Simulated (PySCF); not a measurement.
## Run report: C₃H₁₁InO, geometry relaxation (part 2 of 2)

The same run, continued: C₃H₁₁InO (In(H2O)Me3); PBE0-D3(BJ)/def2-SVP geometry optimisation, gas phase (PySCF 2.14.0). It belongs to a series of runs on one base structure; here: donor: NH3 to H2O.

Geometry of the input (Å):
```
In -0.0687  -0.0397  -0.3895
O  0.1214  0.0492  2.0970
H  0.9132  0.4989  2.2549
H  0.3520  -0.8573  2.3255
C  2.1018  0.0095  -0.6060
H  2.3929  -0.0412  -1.6260
H  2.5789  -0.8173  -0.0347
H  2.5801  0.9725  -0.1996
C  -1.2316  1.9817  -0.5797
H  -1.4293  2.1731  -1.6577
H  -0.6636  2.7722  -0.1946
H  -2.1595  1.9159  -0.0914
C  -1.2866  -1.8951  -0.3509
H  -2.0082  -1.8922  0.4829
H  -0.5235  -2.7758  -0.1190
H  -1.7036  -2.0882  -1.2449
```

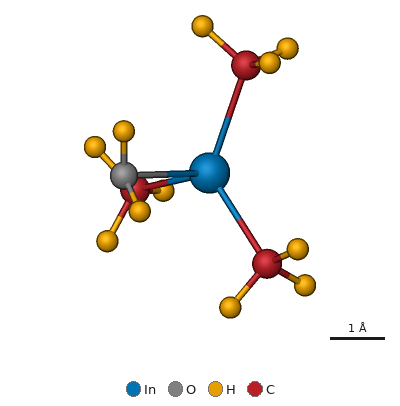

Fig. 1: The geometry at step 14 of the log (ball-and-stick view, seen at a tilt).

Trajectory as extended XYZ, continued:
```
16
Properties=species:S:1:pos:R:3:forces:R:3 step=9 energy=-10501.16044
In   -0.1146    0.0500   -0.3291   -0.0095  -0.0018  -0.0320
O     0.1246    0.0862    2.1080    0.0110   0.0311   0.0105
H     0.9683    0.4916    2.3445   -0.0039  -0.0204  -0.0075
H     0.1807   -0.8211    2.4322   -0.0107  -0.0053  -0.0043
C     2.0554    0.0379   -0.6144    0.0059  -0.0061   0.0028
H     2.2908   -0.0382   -1.6885   -0.0041   0.0091   0.0045
H     2.5236   -0.8279   -0.1190   -0.0009   0.0033   0.0005
H     2.5332    0.9581   -0.2418   -0.0020   0.0040  -0.0001
C    -1.2262    1.9019   -0.5892    0.0251  -0.0208   0.0044
H    -1.4168    2.0745   -1.6604   -0.0109   0.0065   0.0003
H    -0.6594    2.7648   -0.2072   -0.0098  -0.0024   0.0022
H    -2.1973    1.8599   -0.0741   -0.0006  -0.0021   0.0005
C    -1.1332   -1.8823   -0.3170    0.0337   0.0022  -0.0027
H    -1.9334   -1.9112    0.4392   -0.0087   0.0047  -0.0022
H    -0.4293   -2.7060   -0.1199   -0.0150  -0.0090   0.0032
H    -1.6008   -2.0720   -1.2968    0.0003   0.0068   0.0200
16
Properties=species:S:1:pos:R:3:forces:R:3 step=10 energy=-10501.16200
In   -0.1082    0.0554   -0.3296   -0.0255   0.0010  -0.0351
O     0.1226    0.1020    2.1047    0.0162   0.0265   0.0177
H     0.9871    0.4515    2.3550   -0.0075  -0.0208  -0.0129
H     0.1055   -0.8010    2.4447   -0.0090  -0.0063  -0.0049
C     2.0594    0.0489   -0.6276   -0.0011  -0.0035   0.0114
H     2.2909   -0.0198   -1.7029   -0.0073   0.0170   0.0023
H     2.5330   -0.8180   -0.1396   -0.0027   0.0066   0.0072
H     2.5316    0.9698   -0.2500    0.0127  -0.0001  -0.0053
C    -1.2375    1.8960   -0.5934    0.0247  -0.0158  -0.0223
H    -1.4305    2.0583   -1.6660   -0.0169   0.0093   0.0049
H    -0.6826    2.7699   -0.2191   -0.0012  -0.0130   0.0096
H    -2.2081    1.8456   -0.0782   -0.0022  -0.0039   0.0035
C    -1.1128   -1.8855   -0.3031    0.0478   0.0081  -0.0127
H    -1.9156   -1.9192    0.4503   -0.0066   0.0029   0.0022
H    -0.3951   -2.6948   -0.0962   -0.0280  -0.0229   0.0074
H    -1.5740   -2.0931   -1.2826    0.0066   0.0150   0.0272
16
Properties=species:S:1:pos:R:3:forces:R:3 step=11 energy=-10501.16369
In   -0.0965    0.0611   -0.3347   -0.0284  -0.0027  -0.0304
O     0.1214    0.1235    2.0968    0.0152   0.0233   0.0396
H     1.0123    0.3794    2.3666   -0.0066  -0.0182  -0.0177
H    -0.0105   -0.7624    2.4559   -0.0040  -0.0068  -0.0087
C     2.0682    0.0709   -0.6473   -0.0124   0.0065   0.0211
H     2.2953    0.0160   -1.7241   -0.0089   0.0192  -0.0024
H     2.5524   -0.7959   -0.1699   -0.0032   0.0068   0.0110
H     2.5292    0.9939   -0.2613    0.0268  -0.0056  -0.0097
C    -1.2541    1.8820   -0.6024    0.0044  -0.0050  -0.0537
H    -1.4555    2.0337   -1.6753   -0.0171   0.0095   0.0092
H    -0.7174    2.7706   -0.2368    0.0130  -0.0229   0.0161
H    -2.2221    1.8158   -0.0841   -0.0027  -0.0038   0.0062
C    -1.0815   -1.8906   -0.2785    0.0491   0.0111  -0.0198
H    -1.8885   -1.9231    0.4707   -0.0016   0.0014   0.0064
H    -0.3517   -2.6842   -0.0537   -0.0345  -0.0317   0.0101
H    -1.5354   -2.1247   -1.2554    0.0110   0.0190   0.0228
16
Properties=species:S:1:pos:R:3:forces:R:3 step=12 energy=-10501.16523
In   -0.0849    0.0620   -0.3432   -0.0150  -0.0075  -0.0101
O     0.1226    0.1392    2.0916    0.0111   0.0209   0.0375
H     1.0291    0.3135    2.3731   -0.0004  -0.0171  -0.0167
H    -0.0995   -0.7250    2.4592    0.0024  -0.0060  -0.0116
C     2.0780    0.0943   -0.6616   -0.0174   0.0166   0.0244
H     2.3027    0.0525   -1.7393   -0.0081   0.0124  -0.0050
H     2.5735   -0.7701   -0.1919   -0.0021   0.0038   0.0084
H     2.5274    1.0202   -0.2690    0.0271  -0.0080  -0.0078
C    -1.2671    1.8648   -0.6143   -0.0246   0.0031  -0.0607
H    -1.4793    2.0131   -1.6857   -0.0084   0.0056   0.0096
H    -0.7436    2.7622   -0.2517    0.0206  -0.0214   0.0159
H    -2.2313    1.7837   -0.0904   -0.0014  -0.0001   0.0069
C    -1.0572   -1.8951   -0.2562    0.0304   0.0070  -0.0148
H    -1.8690   -1.9166    0.4887    0.0023   0.0008   0.0071
H    -0.3283   -2.6842   -0.0135   -0.0263  -0.0250   0.0091
H    -1.5076   -2.1485   -1.2295    0.0096   0.0148   0.0079
16
Properties=species:S:1:pos:R:3:forces:R:3 step=13 energy=-10501.16669
In   -0.0732    0.0598   -0.3535    0.0011  -0.0038   0.0206
O     0.1316    0.1506    2.0876   -0.0074   0.0194   0.0156
H     1.0491    0.2408    2.3719    0.0136  -0.0139  -0.0135
H    -0.1707   -0.6891    2.4549    0.0074  -0.0077  -0.0111
C     2.0875    0.1237   -0.6711   -0.0098   0.0230   0.0187
H     2.3104    0.0960   -1.7497   -0.0010  -0.0011  -0.0050
H     2.5960   -0.7366   -0.2083    0.0011  -0.0021  -0.0001
H     2.5252    1.0528   -0.2725    0.0130  -0.0067  -0.0013
C    -1.2819    1.8432   -0.6309   -0.0461   0.0026  -0.0374
H    -1.5070    1.9925   -1.6993    0.0072  -0.0006   0.0053
H    -0.7663    2.7446   -0.2674    0.0187  -0.0083   0.0075
H    -2.2405    1.7484   -0.0985    0.0021   0.0048   0.0048
C    -1.0362   -1.8995   -0.2324   -0.0062  -0.0020  -0.0006
H    -1.8541   -1.9013    0.5070    0.0054   0.0002   0.0040
H    -0.3189   -2.6925    0.0306   -0.0038  -0.0059   0.0035
H    -1.4852   -2.1676   -1.2019    0.0048   0.0021  -0.0107
16
Properties=species:S:1:pos:R:3:forces:R:3 step=14 energy=-10501.16736
In   -0.0732    0.0577   -0.3553    0.0041   0.0038   0.0247
O     0.1394    0.1481    2.0861   -0.0114   0.0148   0.0146
H     1.0615    0.2261    2.3590    0.0169  -0.0095  -0.0142
H    -0.1641   -0.6943    2.4462    0.0038  -0.0071  -0.0086
C     2.0881    0.1340   -0.6658   -0.0032   0.0137   0.0087
H     2.3126    0.1086   -1.7441    0.0033  -0.0052  -0.0020
H     2.5995   -0.7247   -0.2030    0.0017  -0.0044  -0.0050
H     2.5236    1.0637   -0.2661   -0.0002  -0.0018   0.0021
C    -1.2868    1.8378   -0.6371   -0.0324  -0.0028  -0.0114
H    -1.5132    1.9899   -1.7045    0.0101  -0.0019  -0.0004
H    -0.7674    2.7359   -0.2709    0.0083   0.0010  -0.0007
H    -2.2439    1.7433   -0.1021    0.0029   0.0046   0.0010
C    -1.0375   -1.9003   -0.2280   -0.0160  -0.0049   0.0057
H    -1.8570   -1.8932    0.5098    0.0030  -0.0001  -0.0007
H    -0.3289   -2.6996    0.0397    0.0075   0.0043  -0.0017
H    -1.4870   -2.1670   -1.1975    0.0016  -0.0044  -0.0119
16
Properties=species:S:1:pos:R:3:forces:R:3 step=15 energy=-10501.16796
In   -0.0767    0.0584   -0.3524   -0.0013   0.0056   0.0151
O     0.1505    0.1432    2.0861   -0.0094   0.0095   0.0227
H     1.0783    0.2104    2.3425    0.0121  -0.0059  -0.0166
H    -0.1509   -0.7033    2.4387    0.0008  -0.0041  -0.0066
C     2.0851    0.1437   -0.6579    0.0042  -0.0014  -0.0018
H     2.3108    0.1200   -1.7363    0.0052  -0.0039   0.0012
H     2.5978   -0.7153   -0.1969    0.0017  -0.0034  -0.0062
H     2.5206    1.0727   -0.2566   -0.0099   0.0027   0.0038
C    -1.2939    1.8356   -0.6423   -0.0040  -0.0052   0.0129
H    -1.5174    1.9869   -1.7101    0.0070  -0.0028  -0.0043
H    -0.7698    2.7310   -0.2757   -0.0050   0.0078  -0.0071
H    -2.2511    1.7450   -0.1069    0.0013   0.0026  -0.0031
C    -1.0386   -1.9011   -0.2250   -0.0145  -0.0036   0.0048
H    -1.8598   -1.8922    0.5108   -0.0001  -0.0007  -0.0044
H    -0.3333   -2.7027    0.0445    0.0125   0.0096  -0.0040
H    -1.4858   -2.1662   -1.1962   -0.0007  -0.0067  -0.0065
16
Properties=species:S:1:pos:R:3:forces:R:3 step=16 energy=-10501.16854
In   -0.0816    0.0611   -0.3474   -0.0089   0.0063   0.0004
O     0.1640    0.1379    2.0882   -0.0067   0.0058   0.0267
H     1.0986    0.1879    2.3239    0.0040  -0.0042  -0.0170
H    -0.1404   -0.7107    2.4333    0.0006  -0.0011  -0.0032
C     2.0806    0.1540   -0.6505    0.0078  -0.0151  -0.0091
H     2.3077    0.1338   -1.7286    0.0039   0.0004   0.0034
H     2.5948   -0.7062   -0.1929    0.0012  -0.0003  -0.0039
H     2.5148    1.0819   -0.2456   -0.0126   0.0052   0.0041
C    -1.3032    1.8343   -0.6463    0.0247  -0.0028   0.0260
H    -1.5220    1.9812   -1.7156    0.0006  -0.0039  -0.0056
H    -0.7772    2.7299   -0.2823   -0.0144   0.0099  -0.0087
H    -2.2614    1.7477   -0.1124   -0.0020  -0.0003  -0.0052
C    -1.0376   -1.9019   -0.2222   -0.0043  -0.0025   0.0000
H    -1.8607   -1.8959    0.5114   -0.0027  -0.0020  -0.0055
H    -0.3302   -2.7013    0.0487    0.0100   0.0098  -0.0035
H    -1.4805   -2.1677   -1.1953   -0.0012  -0.0052   0.0011
16
Properties=species:S:1:pos:R:3:forces:R:3 step=17 energy=-10501.16919
In   -0.0873    0.0654   -0.3412   -0.0154   0.0049  -0.0133
O     0.1793    0.1325    2.0924   -0.0052   0.0029   0.0217
H     1.1213    0.1580    2.3019   -0.0027  -0.0022  -0.0137
H    -0.1326   -0.7166    2.4297    0.0010   0.0005   0.0016
C     2.0750    0.1653   -0.6435    0.0075  -0.0221  -0.0110
H     2.3041    0.1514   -1.7214    0.0005   0.0053   0.0038
H     2.5918   -0.6963   -0.1911    0.0006   0.0030   0.0002
H     2.5056    1.0923   -0.2326   -0.0085   0.0049   0.0029
C    -1.3142    1.8336   -0.6489    0.0417   0.0040   0.0254
H    -1.5276    1.9725   -1.7203   -0.0064  -0.0045  -0.0040
H    -0.7907    2.7328   -0.2900   -0.0165   0.0063  -0.0056
H    -2.2742    1.7494   -0.1182   -0.0048  -0.0036  -0.0050
C    -1.0341   -1.9028   -0.2196    0.0083   0.0004  -0.0051
H    -1.8595   -1.9037    0.5112   -0.0036  -0.0030  -0.0041
H    -0.3203   -2.6961    0.0528    0.0037   0.0045  -0.0008
H    -1.4709   -2.1717   -1.1948   -0.0002  -0.0012   0.0070
16
Properties=species:S:1:pos:R:3:forces:R:3 step=18 energy=-10501.16965
In   -0.0909    0.0689   -0.3378   -0.0129   0.0024  -0.0156
O     0.1878    0.1302    2.0963   -0.0057   0.0016   0.0105
H     1.1341    0.1364    2.2876   -0.0036  -0.0012  -0.0083
H    -0.1322   -0.7173    2.4299    0.0019   0.0008   0.0041
C     2.0715    0.1721   -0.6407    0.0033  -0.0161  -0.0055
H     2.3019    0.1646   -1.7183   -0.0020   0.0064   0.0020
H     2.5905   -0.6903   -0.1925   -0.0001   0.0034   0.0023
H     2.4979    1.0986   -0.2243   -0.0011   0.0023   0.0011
C    -1.3213    1.8335   -0.6485    0.0321   0.0087   0.0127
H    -1.5326    1.9659   -1.7214   -0.0079  -0.0031  -0.0007
H    -0.8036    2.7376   -0.2939   -0.0096   0.0004  -0.0007
H    -2.2828    1.7480   -0.1209   -0.0044  -0.0048  -0.0023
C    -1.0290   -1.9037   -0.2188    0.0127   0.0012  -0.0053
H    -1.8562   -1.9114    0.5098   -0.0023  -0.0028  -0.0016
H    -0.3086   -2.6906    0.0549   -0.0017  -0.0005   0.0012
H    -1.4609   -2.1764   -1.1952    0.0012   0.0013   0.0062
16
Properties=species:S:1:pos:R:3:forces:R:3 step=19 energy=-10501.16988
In   -0.0921    0.0707   -0.3376   -0.0054  -0.0010  -0.0095
O     0.1891    0.1307    2.0982   -0.0065   0.0015   0.0012
H     1.1369    0.1272    2.2814   -0.0010  -0.0008  -0.0039
H    -0.1359   -0.7151    2.4317    0.0022   0.0003   0.0040
C     2.0703    0.1747   -0.6407   -0.0005  -0.0045   0.0012
H     2.3012    0.1719   -1.7181   -0.0020   0.0041   0.0001
H     2.5906   -0.6880   -0.1948   -0.0005   0.0016   0.0015
H     2.4942    1.1009   -0.2208    0.0034  -0.0001  -0.0002
C    -1.3243    1.8335   -0.6466    0.0104   0.0077   0.0004
H    -1.5368    1.9634   -1.7198   -0.0047  -0.0007   0.0015
H    -0.8120    2.7410   -0.2932   -0.0012  -0.0028   0.0022
H    -2.2864    1.7444   -0.1202   -0.0016  -0.0035   0.0006
C    -1.0239   -1.9046   -0.2197    0.0080   0.0009  -0.0025
H    -1.8523   -1.9167    0.5075   -0.0003  -0.0015  -0.0001
H    -0.2999   -2.6877    0.0552   -0.0022  -0.0023   0.0016
H    -1.4531   -2.1801   -1.1964    0.0019   0.0011   0.0017
```

Summary:

| quantity | value |
| --- | --- |
| outcome | converged |
| total energy | −385.910878 hartree |
| dipole moment | 3.14 D |
| point group | C1 |
| hardware | 1 CPU thread, shared host |
| wall time | 4.4 min |
| peak memory | 0.52 GiB |

Hardware: one thread of AMD EPYC 7R43. The machine was shared with other jobs.
